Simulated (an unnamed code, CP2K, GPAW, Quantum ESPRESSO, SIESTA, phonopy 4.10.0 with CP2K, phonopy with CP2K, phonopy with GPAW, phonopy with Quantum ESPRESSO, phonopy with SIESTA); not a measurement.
# LaInSe3 (Pm-3m): frozen phonons in the unit cell, part 3 of 3

Wanted: relaxed cell and Γ modes of LaInSe3 (Pm-3m), from more than one program.

Quantum ESPRESSO 7.5; DFT PBEsol, plane waves, GBRV ultrasoft pseudopotentials (first level; the others are named where they enter).

So far, highest optical zone-centre mode (no LO-TO term) (cm⁻¹): step 5 (force constants by phonopy, Quantum ESPRESSO PBEsol (own cell)) 265; step 8 (from forces to phonons, GPAW LDA (own cell)) 272; step 11 (force constants by phonopy, SIESTA PBEsol SZP) 303.

The structure was built from a prototype and need not be the compound's stable phase.

**14. Force constants by phonopy, CP2K GFN1-xTB**

Level of this step: GFN1-xTB tight binding, periodic (phonopy 4.10.0 with CP2K).

phonons.py reads:

```python
import numpy as np
import phonopy

ph = phonopy.load('phonopy_disp.yaml', produce_fc=False, is_nac=False)
f = np.load('forces.npy')
ph.forces = f - f.mean(axis=1, keepdims=True)
ph.produce_force_constants()
ph.symmetrize_force_constants()
ph.run_qpoints([[0, 0, 0]])
print('THz', np.round(ph.qpoints.frequencies[0], 3))
ph.set_irreps([0, 0, 0], degeneracy_tolerance=0.05)
ph.show_irreps()
```

Run with:

```bash
$ python phonons.py
```

What it wrote:

```text
THz [-1.284 -1.284 -1.284 -0.543 -0.543 -0.543  0.     0.     0.     2.366
  2.366  2.366  8.34   8.34   8.34 ]

-------------------------------
  Irreducible representations
-------------------------------
q-point: [0. 0. 0.]
Point group: m-3m
Point group at q-point: m-3m

Original rotation matrices:

     1         2         3         4         5         6
 --------  --------  --------  --------  --------  --------
  1  0  0  -1  0  0   0 -1  0   0  1  0  -1  0  0   1  0  0
  0  1  0   0 -1  0   1  0  0  -1  0  0   0 -1  0   0  1  0
  0  0  1   0  0 -1   0  0  1   0  0 -1   0  0  1   0  0 -1

     7         8         9        10        11        12
 --------  --------  --------  --------  --------  --------
[...]
13        14        15        16        17        18
 --------  --------  --------  --------  --------  --------
[...]
37        38        39        40        41        42
[...]
43        44        45        46        47        48
[...]
Transformation matrix:

 1.000  0.000  0.000
 0.000  1.000  0.000
[...]
C2        sgd       C3        S6        C4        S4
[...]
C3        S6        C2        sgd       C3        S6
[...]
C4        S4        C3        S6        C4        S4
[...]
C3        S6        C2        sgd       C3        S6
 --------  --------  --------  --------  --------  --------
[...]
C2        sgd       C3        S6        C4        S4
 --------  --------  --------  --------  --------  --------
[...]
0  0 -1   0  0  1   0  0 -1   0  0  1   0  0 -1   0  0  1
  0 -1  0   0  1  0  -1  0  0   1  0  0   0  1  0   0 -1  0

Character table:

  1 (  -1.284): T2u
    ( 3,   0.0) ( 3, 180.0) ( 1, 180.0) ( 1,   0.0) ( 1, 180.0) ( 1,   0.0)
    ( 1, 180.0) ( 1,   0.0) ( 1, 180.0) ( 1,   0.0) ( 1,   0.0) ( 1, 180.0)
    ( 1, 180.0) ( 1,   0.0) ( 1,   0.0) ( 1, 180.0) ( 0,   0.0) ( 0,   0.0)
[...]
4 (  -0.543): T1u
[...]
7 (   0.000): T1u
[...]
10 (   2.366): T1u
[...]
13 (   8.340): T1u
[...]
( 0,   0.0) ( 0,   0.0) ( 1, 180.0) ( 1,   0.0) ( 0,   0.0) ( 0,   0.0)
    ( 1, 180.0) ( 1,   0.0) ( 0,   0.0) ( 0,   0.0) ( 1,   0.0) ( 1, 180.0)
```

Numbers from this step:

| Property | Result |
| --- | --- |
| highest optical zone-centre mode (no LO-TO term) | 278.2 cm⁻¹ |
| lowest optical zone-centre mode | -42.83 cm⁻¹ |

No LO-TO term; unit eigenvectors of the mass-weighted matrix. The modes at Γ (shares of kinetic energy by element, %) (negative means imaginary):

| mode | frequency (cm⁻¹) | symmetry | La % | In % | Se % |
| --- | --- | --- | --- | --- | --- |
| 1 | -42.8 | T2u | 0 | 0 | 100 |
| 2 | -42.8 | T2u | 0 | 0 | 100 |
| 3 | -42.8 | T2u | 0 | 0 | 100 |
| 4 | -18.1 | T1u | 62 | 0 | 38 |
| 5 | -18.1 | T1u | 62 | 0 | 38 |
| 6 | -18.1 | T1u | 62 | 0 | 38 |
| 7 | 0.0 | T1u | 28 | 23 | 48 |
| 8 | 0.0 | T1u | 28 | 23 | 48 |
| 9 | 0.0 | T1u | 28 | 23 | 48 |
| 10 | 78.9 | T1u | 10 | 51 | 39 |
| 11 | 78.9 | T1u | 10 | 51 | 39 |
| 12 | 78.9 | T1u | 10 | 51 | 39 |
| 13 | 278.2 | T1u | 0 | 25 | 75 |
| 14 | 278.2 | T1u | 0 | 25 | 75 |
| 15 | 278.2 | T1u | 0 | 25 | 75 |

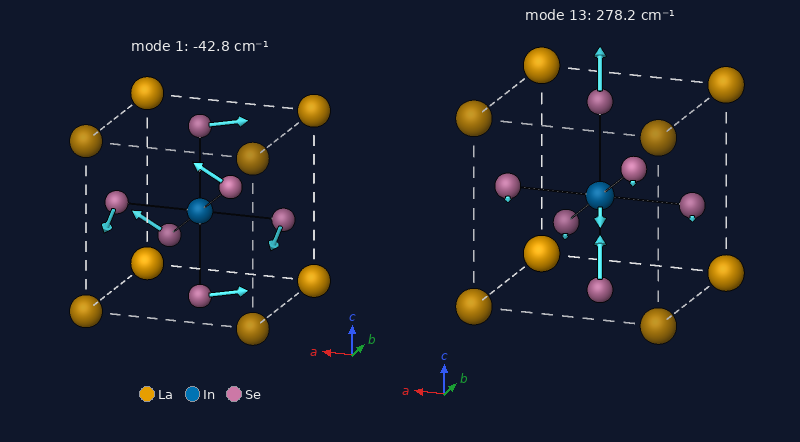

Displacement patterns of modes 1 and 13 at Γ; arrows are exaggerated. Some periodic images of atoms are drawn too.

The highest optical mode goes from 265 cm⁻¹ in the first level to 278 cm⁻¹ in the same cell, which was relaxed with PBEsol and not with GFN1-xTB.

**15. Side by side: Quantum ESPRESSO PBEsol GBRV ultrasoft 40 (own cell) and CP2K GFN1-xTB**

Worked out from the results:

```yaml
root_mean_square_difference: 66.67 cm⁻¹
largest_difference: 90.59 cm⁻¹
```

Optical modes, paired by symmetry label. Frequencies side by side, by row:

| q (reciprocal lattice) | mode | Quantum ESPRESSO PBEsol GBRV ultrasoft 40 (own cell) (cm⁻¹) | CP2K GFN1-xTB (cm⁻¹) |
| --- | --- | --- | --- |
| 0 0 0 | 1 | -103.5 | -18.12 |
| 0 0 0 | 2 | -103.5 | -18.12 |
| 0 0 0 | 3 | -103.5 | -18.12 |
| 0 0 0 | 4 | -88.58 | -42.83 |
| 0 0 0 | 5 | -88.58 | -42.83 |
| 0 0 0 | 6 | -88.58 | -42.83 |
| 0 0 0 | 7 | -11.67 | 78.92 |
| 0 0 0 | 8 | -11.67 | 78.92 |
| 0 0 0 | 9 | -11.67 | 78.92 |
| 0 0 0 | 13 | 264.6 | 278.2 |
| 0 0 0 | 14 | 264.6 | 278.2 |
| 0 0 0 | 15 | 264.6 | 278.2 |

The largest difference on the solved modes is 90.6 cm⁻¹, 34 % of the first level's highest frequency, on a mode that goes from 12i to 79 cm⁻¹.

**16. The ladder**

Results are set side by side.

Optical modes at the zone centre, no LO-TO term. Levels:

| level | volume (Å³/atom) | highest (cm⁻¹) | median (cm⁻¹) | lowest optical (cm⁻¹) | imaginary modes |
| --- | --- | --- | --- | --- | --- |
| Quantum ESPRESSO PBEsol GBRV ultrasoft 40 (own cell) | 27.23 | 264.6 | -50.1 | -103.5 | 9 |
| GPAW LDA 500 (own cell) | 26.49 | 272 | -51.7 | -102.5 | 9 |
| SIESTA PBEsol SZP | 27.23 | 303.4 | -48.8 | -100.8 | 9 |
| CP2K GFN1-xTB | 27.23 | 278.2 | 30.4 | -42.8 | 6 |

The highest mode spans 264.6 to 303.4 cm⁻¹ over the rows.

**17. Summary of results**

| Item | Value |
| --- | --- |
| space group after relaxation | Pm-3m |
| highest and lowest optical mode, Quantum ESPRESSO PBEsol GBRV ultrasoft 40 (own cell) | 265 and -104 cm⁻¹ |
| highest and lowest optical mode, GPAW LDA 500 (own cell) | 272 and -102 cm⁻¹ |
| highest and lowest optical mode, SIESTA PBEsol SZP | 303 and -101 cm⁻¹ |
| highest and lowest optical mode, CP2K GFN1-xTB | 278 and -43 cm⁻¹ |
| highest optical zone-centre mode (no LO-TO term) (first level) | 264.6 cm⁻¹ |

**Reading.** With Quantum ESPRESSO PBEsol the optical modes of LaInSe3 at the zone centre run from 104i to 265 cm⁻¹, so the structure is a saddle point at this level. In the first level's cell, SIESTA PBEsol SZP misses Quantum ESPRESSO PBEsol GBRV ultrasoft 40 by 7.4 %, and CP2K GFN1-xTB, the farthest, misses it by 25 % of its highest frequency (root mean square). Each in its own relaxed cell, GPAW LDA 500 misses Quantum ESPRESSO PBEsol GBRV ultrasoft 40 by 1.5 % of its highest frequency (root mean square). Of the further levels GPAW LDA 500 (own cell) and SIESTA PBEsol SZP stand closest, 6.0 % apart by the same measure. Imaginary modes count as negative numbers here; near zero a small change of the force constants moves a frequency far, so these shares overstate differences in soft modes and another measure could rank the levels otherwise. Every level has imaginary modes at the zone centre, so this structure is a saddle point. Fitted and semiempirical models are trusted only near the systems that they were fitted to. These are harmonic frequencies at zero temperature: anharmonic shifts and linewidths and thermal expansion are left out. Spin-orbit coupling is left out, which can matter for the heavy elements here. In a metal the frequencies hang on the k mesh and the smearing, most of all near Kohn anomalies. The unnamed code's run uses PAW files made for PBE under another functional. The structure is a hypothetical one, built on a prototype. The electrons are smeared by 0.0999611 and 0.1 eV in the forces, which acts like an electron temperature; in a metal or semimetal, modes can move by several per cent with it and with the k mesh.

Measured cost (LaInSe3, 5 atoms), on 4 threads of Arm Neoverse V1, shared host:

| program | run | level | k-mesh | cutoff | basis | supercell | wall time |
| --- | --- | --- | --- | --- | --- | --- | --- |
| unnamed code | SCF | PBEsol | 4×4×4 | 420 eV | – | – | 2.8 s |

[Host names and launcher messages were left out of these logs when they were recorded.]

[Logs are printed without paths, hosts, clocks, repeated set-up lines and the standing remarks that a program may print on its own settings, such as how far it seeks lower states.]

[Hosts, paths, dates, database ids (printed as entryN), source tags and the programs' standing remarks are cut or masked in the printed files.]
